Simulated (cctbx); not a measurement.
# What bonding does to the structure factors of TaO₂

TaO₂ in the tetragonal space group P4₂/mnm; a = 4.956 Å and c = 2.942 Å. Static structure factors of the conventional cell, from a density by PBE in GPAW (a 550 eV cutoff and 4 × 4 × 6 k-points), are set against those of free spherical atoms at the same places. The cell and the atoms were relaxed with PBE first.

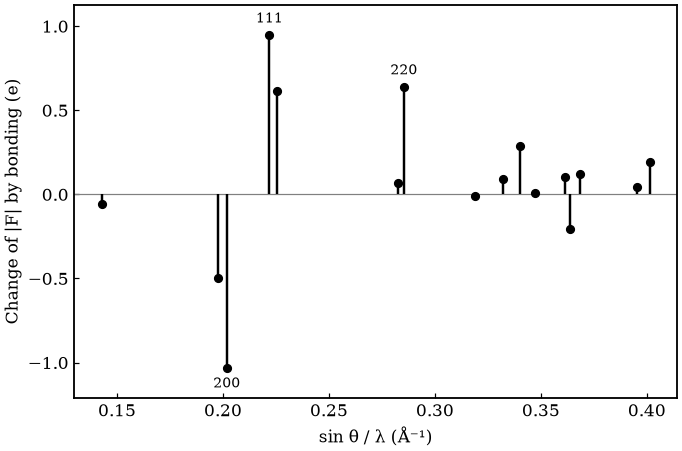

Among the reflections shown the largest change is on 200: |F| goes from 103.66 to 102.62 e, a change of −1.0 %.

| reflection | d (Å) | free atoms (e) | crystal (e) | change (e) |
| --- | --- | --- | --- | --- |
| 110 | 3.505 | 133.17 | 133.11 | −0.059 |
| 101 | 2.530 | 117.70 | 117.20 | −0.497 |
| 200 | 2.478 | 103.66 | 102.62 | −1.031 |
| 111 | 2.253 | 19.51 | 20.45 | 0.948 |
| 210 | 2.216 | 9.95 | 10.56 | 0.612 |
| 211 | 1.770 | 115.63 | 115.70 | 0.066 |
| 220 | 1.752 | 124.23 | 124.87 | 0.640 |
| 310 | 1.567 | 104.14 | 104.13 | −0.009 |

The run says nothing on whether this crystal structure is the stable one.

Values given without a source come from calculations.

Measured cost of this study's runs, whether or not they are used above (TaO2), on shared hosts:

| program | run | level | atoms | k-mesh | cutoff | hardware | wall time |
| --- | --- | --- | --- | --- | --- | --- | --- |
| GPAW | SCF and density | PBE | 6 | 6×4×4 | 550 eV | 4 MPI ranks of Arm Neoverse V2 | 13 s |
| cctbx | structure factors | – | – | – | – | 1 thread of Arm Neoverse V2 | 0.22 s |

Each time is that of one step. Some steps read the files of earlier runs, which need not all be listed here.
